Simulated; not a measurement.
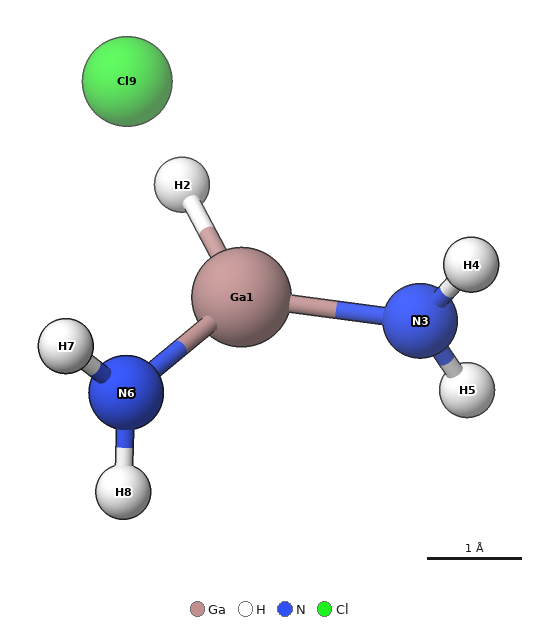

**Figure 1.** The structure of the first run (ball-and-stick view, seen at a tilt; atoms are numbered from 1 in the order of the input). Sticks mark near contacts. Bond lengths as drawn: Ga–H 1.82 Å, Ga–N 1.93 Å and H–N 1.06 Å.

# GaN2H5Cl: a failed or faulty run and its cure

System: GaN2H5Cl, multiplicity 2.
Method of the first run: UKS PBE/def2-SVP.

The run did not end well. The input holds or restrains some coordinates. Text and figures count atoms from 1; the logs count them from 0 in places.

## The input, the first run
```yaml
crystal:
  periodic: [false, false, false]
  atoms:
    - { symbol: Ga, position_ang: [0.0, 0.0, 0.0] }
    - { symbol: H, position_ang: [0.0, 0.0, 1.82] }
    - { symbol: "N", position_ang: [1.6714, 0.0, -0.965] }
    - { symbol: H, position_ang: [2.138, -0.9179, -1.2168] }
    - { symbol: H, position_ang: [2.1227, 0.9179, -1.2432] }
    - { symbol: "N", position_ang: [-1.6714, 0.0, -0.965] }
    - { symbol: H, position_ang: [-2.3403, -0.8164, -0.8664] }
    - { symbol: H, position_ang: [-1.9204, 0.8164, -1.5936] }
    - { symbol: Cl, position_ang: [0.0, 0.0, 3.49] }
magnetization:
  spin_polarized: true
  initial_magnetization: 1
basis:
  gaussian: { orbitals: def2-SVP }
hamiltonian:
  xc: pbe
relax:
  f_tol: 0.15
  max_steps: 25
  restrain:
    - { distance: [1, 8], at: 2.57, k: 30.0 }
    - { distance: [0, 1], at: 1.57, k: 30.0 }
```

Command:
```bash
dft run input.yaml --threads 4 --pin off --max-ram 5120MiB --backend cpu --events-out ev --progress --plain --runs-dir out
```

Hardware: 4 threads of Arm Neoverse V2, 24 GiB of memory available, shared host.

## Output, shortened to warnings, some set-up lines, iterations and results (the first run)
```
Error: geometry relaxation did not converge after 25 steps: max|allowed force component| = 7.75e-1 eV/Å without the restraints, 1.77e-1 eV/Å with the forces of `relax.restrain` added, the figure compared with `relax.f_tol` (threshold 1.5e-1). Raise `relax.max_steps` over both its present limit and 25, loosen `relax.f_tol`, or start from a geometry closer to equilibrium; or lower a very stiff …
[...]
mean field evaluation 1: about -67914.1665 eV, gradient 6.5e1 eV
mean field evaluation 2: about -67796.8911 eV, gradient 1.4e2 eV
mean field evaluation 4: about -67924.6180 eV, gradient 2.7e1 eV
mean field evaluation 8: about -67931.3933 eV, gradient 8.6e-1 eV
mean field evaluation 16: about -67931.3372 eV, gradient 2.2e-3 eV
[... 24 lines ...]
relax step  22: F+E_penalty+E_count = -67932.73396132 eV  Δ(F+E_penalty+E_count) = -2.472e-1 eV  max|allowed force component| = 7.978e-1 eV/Å  E_restraint = 0.03792869 eV  …
relax step  23: F+E_penalty+E_count = -67932.68614399 eV  Δ(F+E_penalty+E_count) = +4.782e-2 eV  max|allowed force component| = 1.405e0 eV/Å  E_restraint = 0.05145727 eV  …
relax step  24: F+E_penalty+E_count = -67932.78875083 eV  Δ(F+E_penalty+E_count) = -5.479e-2 eV  max|allowed force component| = 6.851e-1 eV/Å  E_restraint = 0.01786082 eV  …
mean field evaluation 320: about -67932.8026 eV, gradient 1.6e-3 eV
relax step  25: F+E_penalty+E_count = -67932.80260426 eV  Δ(F+E_penalty+E_count) = -1.385e-2 eV  max|allowed force component| = 7.754e-1 eV/Å  E_restraint = 0.00447421 eV  …
  distance H 1 - Cl 8 = 2.5859 Å
  distance Ga 0 - H 1 = 1.5767 Å
[...]
```

Diagnose this run and give a change of the input that cures it.

Answer. The run did not converge: “geometry relaxation did not converge after 25 steps: max|allowed force component| = 7.75e-1 eV/Å without the restraints, 1.77e-1 eV/Å with the forces of `relax.restrain` added, the figure compared with `relax.f_tol` (threshold 1.5e-1). Raise `relax.max_steps` over both its present limit and 25, loosen `relax.f_tol`, or start from a geometry closer to equilibrium …” Its last values aren't those of a finished run.

A run of the same system that converges differs from this input as follows (lines with − go, lines with + come):
```diff
-    - { distance: [1, 8], at: 2.57, k: 30.0 }
-    - { distance: [0, 1], at: 1.57, k: 30.0 }
+    - { distance: [1, 8], at: 1.37, k: 30.0 }
+    - { distance: [0, 1], at: 2.77, k: 30.0 }
```

## Output, shortened to warnings, some set-up lines, iterations and results (the second run)
```
[...]
mean field evaluation 1: about -67914.1665 eV, gradient 6.5e1 eV
mean field evaluation 2: about -67796.8911 eV, gradient 1.4e2 eV
mean field evaluation 4: about -67924.6180 eV, gradient 2.7e1 eV
mean field evaluation 8: about -67931.3933 eV, gradient 8.6e-1 eV
mean field evaluation 16: about -67931.3372 eV, gradient 2.2e-3 eV
[... 15 lines ...]
mean field evaluation 128: about -67932.4241 eV, gradient 7.4e-4 eV
relax step  13: F+E_penalty+E_count = -67932.42414155 eV  Δ(F+E_penalty+E_count) = -4.900e-3 eV  max|allowed force component| = 7.771e-1 eV/Å  E_restraint = 0.00851588 eV  …
relax step  14: F+E_penalty+E_count = -67932.41985450 eV  Δ(F+E_penalty+E_count) = +4.287e-3 eV  max|allowed force component| = 7.789e-1 eV/Å  E_restraint = 0.00883013 eV  …
relax step  15: F+E_penalty+E_count = -67932.42888034 eV  Δ(F+E_penalty+E_count) = -4.739e-3 eV  max|allowed force component| = 7.384e-1 eV/Å  E_restraint = 0.01005313 eV  …
mean field evaluation 160: about -67932.4289 eV, gradient 1.0e-2 eV
mean field -67932.42888034 eV, -2496.4707150985 hartree, gradient 2.1e-5 eV, S^2 0.751965; 1 other end points of the search recorded, 0 dependent functions left out
the calculation of the forces begins
reference -67932.42892211 eV, -2496.4707166334 hartree; 34, 33 occupied and 69, 70 virtual orbitals, 1184 factors
Total energy: -67932.42892211 eV, -2496.4707166334 hartree
Atom 0 at     0.005764     0.071160    -0.211081 Å, force    -0.031120    -0.001310     0.183609 eV/Å
Atom 1 at     0.008707     0.072604     2.553483 Å, force    -0.025951    -0.048515     0.575198 eV/Å
Atom 2 at     1.542951     0.271578    -1.264329 Å, force     0.012403    -0.006412    -0.008918 eV/Å
Atom 3 at     1.735916    -0.526967    -1.885155 Å, force     0.007964     0.008340    -0.005635 eV/Å
Atom 4 at     2.408895     0.494199    -0.759801 Å, force     0.012150    -0.004397    -0.001654 eV/Å
Atom 5 at    -1.540831    -0.298633    -1.196630 Å, force    -0.003388     0.012567    -0.013963 eV/Å
Atom 6 at    -2.419297    -0.383382    -0.672801 Å, force     0.007314    -0.004221     0.002622 eV/Å
Atom 7 at    -1.702235     0.328029    -1.997166 Å, force    -0.005289    -0.008513     0.007151 eV/Å
Atom 8 at    -0.039870    -0.028588     3.893479 Å, force     0.025917     0.052461    -0.738409 eV/Å
Dipole moment:     0.014075     0.017576    -0.583782 e Å
```

## The two runs side by side

```csv
quantity,the first run,the second run
outcome,not converged,converged
total energy (hartree),–,−2496.470717
⟨S²⟩,–,0.752
largest force (eV/Å),–,0.741
basis functions,–,103
wall time (shared host),55 s,29 s
```
